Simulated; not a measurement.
Input file:

```
crystal:
  lattice:
    - [2.5203586502, 0.0, 0.0]
    - [0.0, 2.5203586502, 0.0]
    - [0.0, 0.0, 6.6213730337]
  atoms:
    - { symbol: Be, position: [0.0, 0.0, 0.1024242548] }
    - { symbol: Be, position: [0.5, 0.5, 0.7918413865] }
    - { symbol: Fe, position: [0.5, 0.5, 0.4811796988] }
    - { symbol: "N", position: [0.0, 0.0, 0.3740146294] }
    - { symbol: "N", position: [0.5, 0.5, 0.0261897706] }
basis:
  ecutwfc: 420
kpoints:
  mp_grid: { grid: [14, 14, 6] }
hamiltonian:
  xc: pbe
scf:
  occupations: { method: gaussian, width: 0.1 }
output:
  forces: true
  stress: true
  eigenvalues: true
  write_density: true
  write_potential: true
  elf: true
  volumetric_format: npy
relax:
  adjacent_minimum: "off"
  f_tol: 0.01
  max_steps: 80
  cell: { stress_tol: 0.05 }
```

Launched as:

```sh
dft run input.yaml --threads 1 --pin off --max-ram 2560MiB --backend cpu --events-out ev --progress --plain --runs-dir out
```

Below, planes, directions and counts refer to the conventional cell (a = 2.52 Å, b = 2.52 Å, c = 6.62 Å, α = 90.00°, β = 90.00°, γ = 90.00°).

Space group P4mm; a structure generated by program, which may or may not match a known phase; computed without spin polarisation.

Level of theory: DFT PBE, scalar-relativistic, plane waves, PAW.

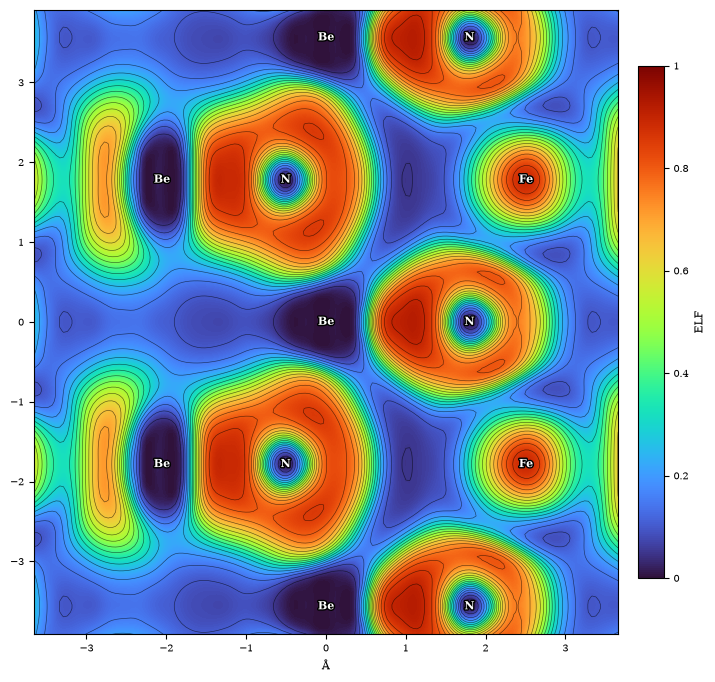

Be₂FeN₂. Electron localisation function on the (11̄0) plane of the conventional cell.

In a PAW calculation such maps are meaningful between the atoms, not at the nuclei.

Describe what can be read from this map.

- The section cuts through Be, Fe and N sites.
- Be–N (1.55 Å): the ELF peaks at about 0.90 between the atoms.
- Fe–N (1.92 Å): the ELF peaks at about 0.80 in the valence shell of N, 0.6 Å from its nucleus, and is about 0.30 at the midpoint.
- Be–N (1.80 Å): the ELF peaks at about 0.90 between the atoms.
- The features right at Fe lie inside the PAW spheres, where the map follows smoothed inner orbitals and isn't to be read closely.

Does the calculation make it a metal, or give it a gap?

It is gapless in this calculation (a metal or semimetal); semilocal functionals without U, or without the true magnetic order, often close the gap of such compounds.

Timing: the PBE cell relaxation behind this (5 atoms in its input) needed 65 s of wall time on one thread of Intel Xeon at 2.5 GHz (Skylake/Cascade Lake), with a peak memory of 0.46 GiB. The host was shared with other jobs. The program was a development build.
